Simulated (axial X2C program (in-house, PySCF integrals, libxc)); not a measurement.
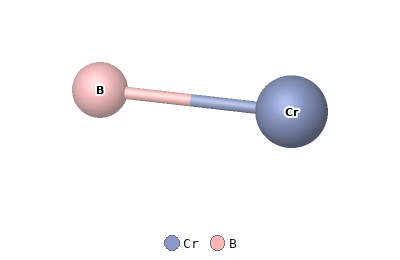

Fig. 1: The molecule at the reference distance of 2.110 Å.

## Relativistic diatomic calculation, with input and output: CrB⁻

System: CrB⁻, single determinant with Ω = 1 (not the lowest found).
Method: PBE0, two-component X2C with atomic mean-field Coulomb and Gaunt terms, Cr dyall-acv3z, B dyall-av3z (cores contracted) (axial X2C program (in-house, PySCF integrals, libxc)).

**Input file**
```
{"zs": [24, 5], "q": -1, "bas": ["dyall-acv3z", "dyall-av3z"], "levels": ["PBE0", "HF", "BHandHLYP"], "cc": true, "r0": 2.07, "thr": -2.0, "nmax": 90, "npts": 10, "nst": 2, "ntry": 6}
```

The line is the task of a batch: nuclear charges, charge, bases, the levels to run, a first guess of the distance and further settings. This report covers PBE0 with spin-orbit coupling. The log is that of the reference distance 2.11 Å.

Launched within a batch (the task file carries these settings):
```bash
python <driver script> task.json out
```

**Log**
```
two-component X2C + atomic mean field  PBE0
basis functions 182  fitting functions 998  grid points 5080
iter        total energy     max residual
   1      -1070.945191311     5.82e+00
   2      -1072.743242231     5.00e+00
   3      -1073.537059847     4.25e+00
   4      -1074.451888998     2.64e+00
   5      -1074.941834478     6.71e-01
   6      -1074.989433165     2.87e-01
   7      -1074.997356128     3.83e-01
   8      -1075.032730283     9.32e-02
   9      -1075.039229195     1.67e-01
  10      -1075.047795776     8.68e-02
  11      -1075.049123008     3.85e-02
  12      -1075.050179479     2.29e-02
  13      -1075.050570352     3.75e-02
  14      -1075.050980539     1.73e-02
  15      -1075.051241542     2.10e-02
  16      -1075.051432142     5.38e-03
  17      -1075.051666002     1.14e-02
  18      -1075.051922388     1.50e-02
  19      -1075.052216887     9.97e-03
  20      -1075.052445850     1.22e-02
  21      -1075.052644769     2.54e-02
  22      -1075.052872198     1.10e-02
  23      -1075.053038145     7.66e-03
  24      -1075.053125572     5.38e-03
  25      -1075.053168370     4.34e-03
  26      -1075.053201762     2.63e-03
  27      -1075.053215109     1.11e-03
  28      -1075.053222813     1.47e-03
  29      -1075.053226852     7.37e-04
  30      -1075.053228933     4.90e-04
  31      -1075.053230344     4.52e-04
  32      -1075.053231324     3.90e-04
  33      -1075.053231767     2.85e-04
  34      -1075.053231957     5.15e-04
  35      -1075.053232022     3.27e-04
  36      -1075.053232152     4.89e-04
  37      -1075.053232232     1.30e-04
  38      -1075.053232277     1.59e-04
  39      -1075.053232313     1.23e-04
  40      -1075.053232328     1.51e-04
  41      -1075.053232336     1.11e-04
  42      -1075.053232341     8.63e-05
  43      -1075.053232343     3.15e-05
  44      -1075.053232344     2.48e-05
  45      -1075.053232345     3.84e-05
  46      -1075.053232345     1.34e-05
converged
one-electron -1543.95640850  Coulomb 492.06517977  exact exchange -12.96612239  xc functional -40.02934819  nuclear repulsion 30.09538640  atomic mean-field constant -0.26191943
```

**The points of the curve**

| R (Å) | E (hartree) | dipole (D; origin at the first atom, positive when the second is positive) | highest filled (eV) | lowest empty (eV) |
| --- | --- | --- | --- | --- |
| 1.836 | −1075.042266 | −4.40 | 0.33 | 1.67 |
| 1.920 | −1075.048652 | −4.76 | 0.37 | 1.68 |
| 1.983 | −1075.051418 | −4.99 | 0.41 | 1.68 |
| 2.047 | −1075.052847 | −5.21 | 0.44 | 1.69 |
| 2.110 | −1075.053232 | −5.42 | 0.47 | 1.69 |
| 2.184 | −1075.052691 | −5.64 | 0.48 | 1.69 |
| 2.258 | −1075.051376 | −5.86 | 0.50 | 1.70 |
| 2.353 | −1075.048939 | −6.12 | 0.50 | 1.70 |
| 2.469 | −1075.045310 | −6.44 | 0.50 | 1.71 |

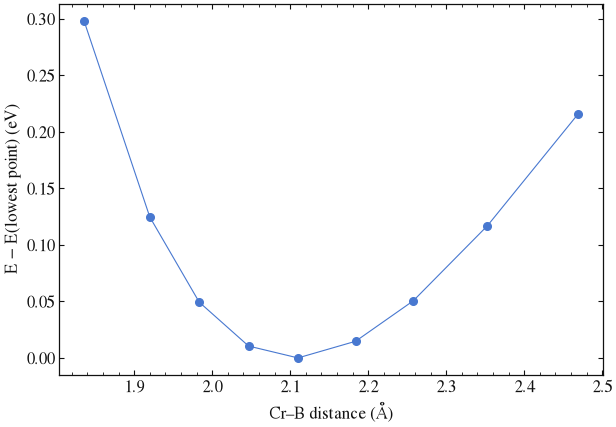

Fig. 2: Energy at 9 bond lengths, for one set of occupations held fixed; the line joins the points. A polynomial of degree 6 through 9 points gives rₑ = 2.106 Å, ωₑ = 405.0 cm⁻¹, ωₑxₑ = 4.2 cm⁻¹ and Bₑ = 0.4184 cm⁻¹. The minimum lies 1.77 eV below Cr + B⁻, each computed as one determinant at the same level.

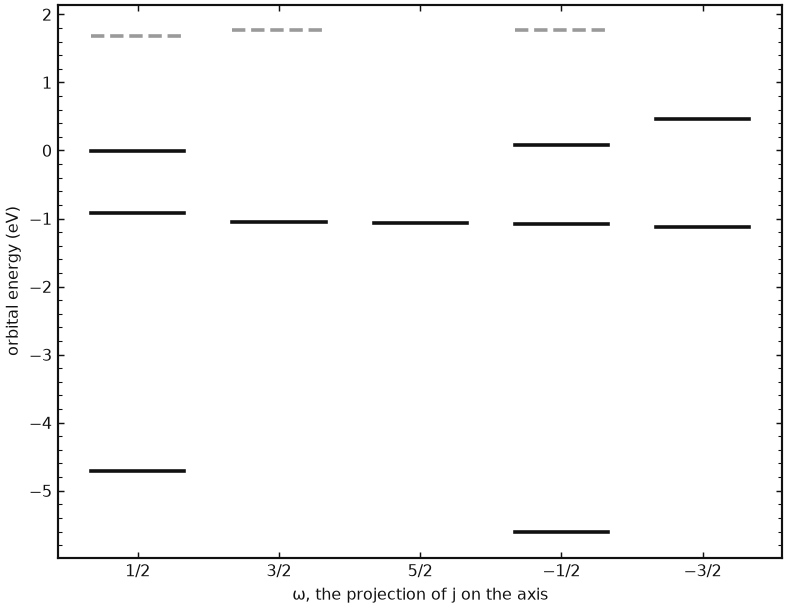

Fig. 3: Orbital energies near the frontier at 2.11 Å, filled (solid) and empty (dashed). The highest filled spinor (−3/2; 71 % B p, 14 % Cr d) lies at 0.47 eV, the lowest empty one (1/2; 80 % Cr p, 16 % Cr s) at 1.69 eV. A filled level above zero is held only by the finite basis .

**Summary**

- outcome: converged; a filled level lies above zero
- bond length rₑ: 2.106 Å
- ωₑ: 405.0 cm⁻¹
- energy at the minimum: −1075.05323 hartree
- depth below the fragments: 1.77 eV
- hardware: 1 thread of Intel Xeon (Granite Rapids), 12 GiB of memory available, shared host
- wall time: 18 s
- peak memory: 0.66 GiB

**Notes**

The highest filled level (PBE0, up to 0.50 eV) lies above zero. That is common for anions, where the functional's self-interaction leaves the outer electrons unbound; only the finite basis holds them, so such levels depend on it. Limits: 9 of the 10 points asked for were kept.
